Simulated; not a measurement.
## Electronic structure of CH₆AsGeN in real space

```yaml
atoms:
  - { symbol: N, position_ang: [-1.3337, 1.4689, 0.0482] }
  - { symbol: C, position_ang: [-1.1460, 0.3673, 0.6775] }
  - { symbol: Ge, position_ang: [-0.1134, -1.0549, -0.1074] }
  - { symbol: As, position_ang: [2.1264, -0.2943, -0.5054] }
  - { symbol: H, position_ang: [-0.9380, 1.6211, -0.8908] }
  - { symbol: H, position_ang: [-1.5756, 0.2314, 1.6637] }
  - { symbol: H, position_ang: [-0.0806, -2.2616, 0.8647] }
  - { symbol: H, position_ang: [-0.7614, -1.4850, -1.4481] }
  - { symbol: H, position_ang: [1.6235, 1.0134, -1.1992] }
  - { symbol: H, position_ang: [2.1988, 0.3938, 0.8969] }
```

These are results of SCF PBE0, Gaussian basis, not measurements.

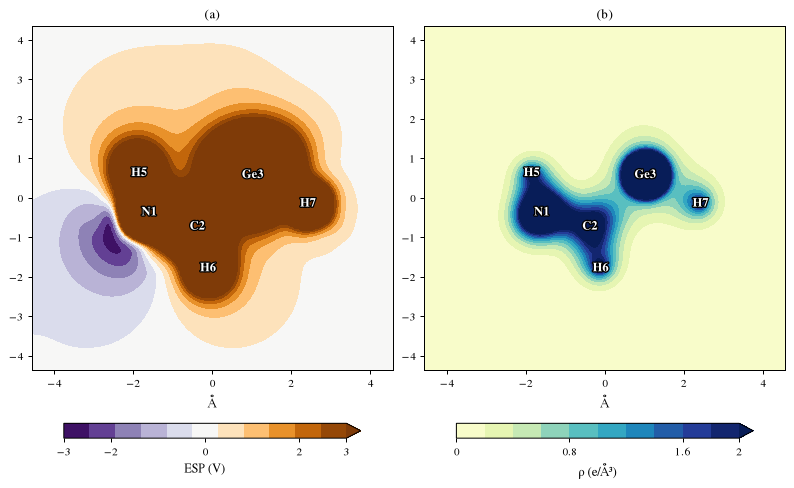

Figure 1. (a) electrostatic potential; (b) total electron density on the plane of atoms C2, Ge3 and H7.

Read the bonding off the picture.

- Atoms in the plane: N, C, Ge and H.
- C–N (1.28 Å): ρ is about 2.7 e/Å³ halfway.
- C–Ge (1.92 Å): ρ at the midpoint is about 0.92 e/Å³.
- N–H (1.03 Å): ρ at the midpoint is about 2.8 e/Å³.
- C–H (1.08 Å): the density is about 2 e/Å³ at the midpoint.
- Ge–H (1.55 Å): ρ is about 1 e/Å³ halfway.
- In this plane, outside the dense part of the molecule, the potential is most negative (−2.7 V) near N1.

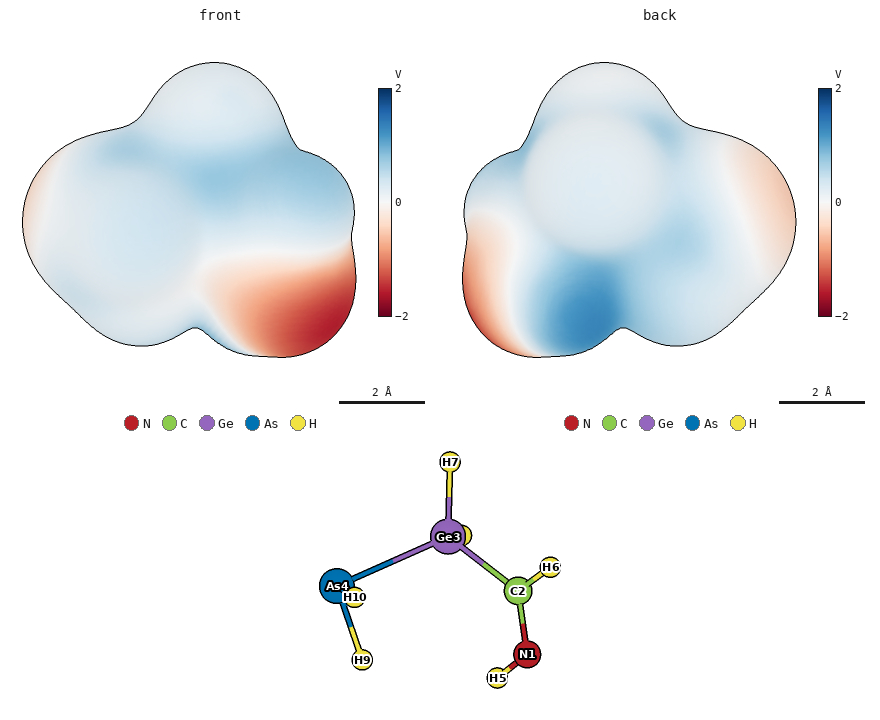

Figure 2. The molecular electrostatic potential painted on the density surface at 0.001 e/bohr³, seen from the front and from behind; the colour scale runs from red (negative) to blue (positive). The bare structure is drawn below in the same view.

Which sites attract a positive test charge, and which a negative one?

A positive charge is drawn to the negative regions and a negative charge to the positive ones. The most negative region (about −1.5 V) lies over N1, the most positive (about +1.3 V) over H5. N1 is a likely acceptor of a hydrogen bond.

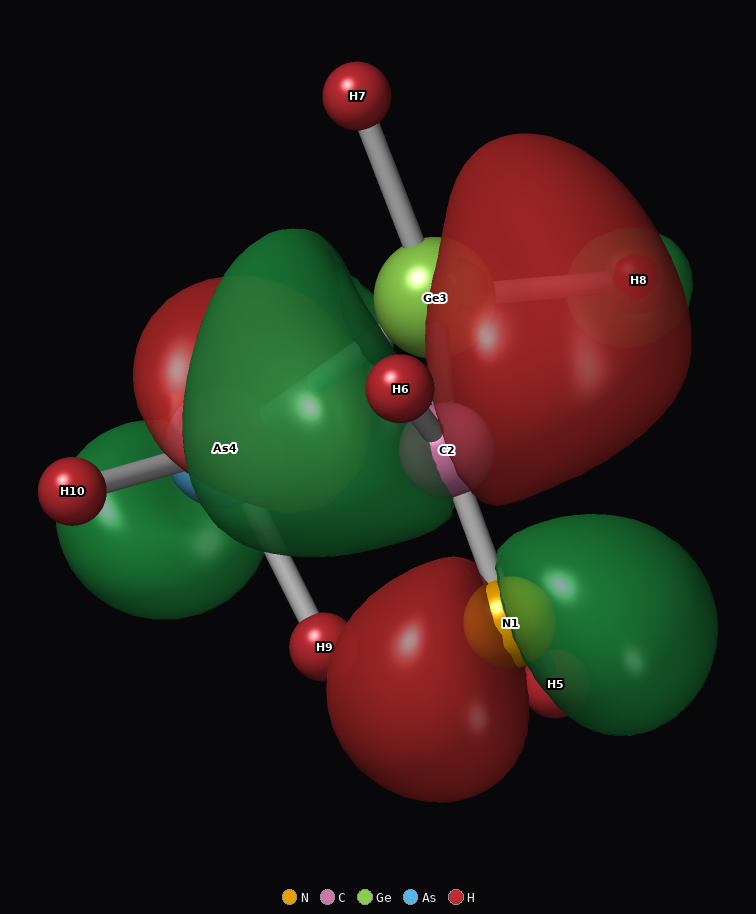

Figure 3. The LUMO at ±0.1 Å⁻³ᐟ² (green and red are the two phases), seen at an oblique angle.

Describe this orbital and give its energy.

By Hirshfeld shares it lies mainly on N1 (about 30 %), C2 (about 30 %), Ge3 (about 15 %) and As4 (about 10 %); π-antibonding (π*) across N1–C2. Its energy is −1.00 eV.

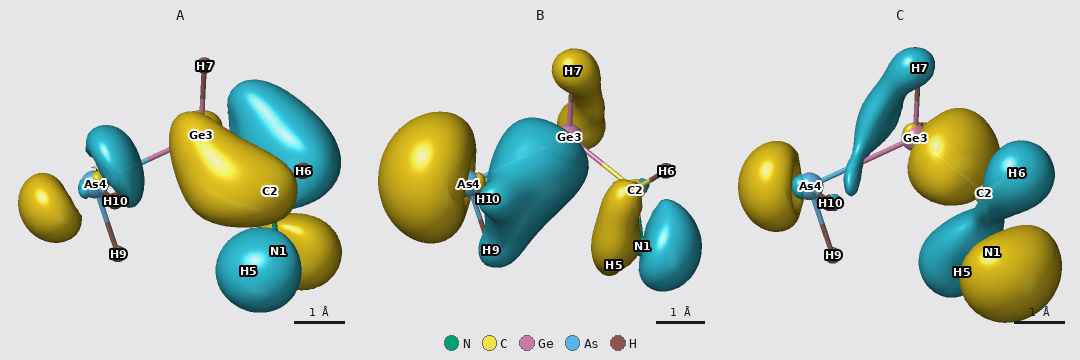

Figure 4. Three frontier orbitals at ±0.1 Å⁻³ᐟ² (yellow and cyan are the two phases), in no order.

Which picture is the HOMO−1, the HOMO and the LUMO?

B is the HOMO−1 (−7.63 eV). By Hirshfeld shares it lies mainly on As4 (about 55 %), Ge3 (about 15 %) and N1 (about 15 %). C is the HOMO (−6.71 eV). By Hirshfeld shares it lies mainly on N1 (about 45 %), C2 (about 15 %), Ge3 (about 15 %) and As4 (about 10 %). A is the LUMO (−1.00 eV). By Hirshfeld shares it lies mainly on N1 (about 30 %), C2 (about 30 %), Ge3 (about 15 %) and As4 (about 10 %); π-antibonding (π*) across N1–C2.

What is the HOMO–LUMO gap?

5.71 eV between the orbital energies.

Cost: the run behind this (10 atoms in its input) took 6.6 s of wall time on one thread of Arm Neoverse V1. The host was shared, so the time is rough. The program was a development build.
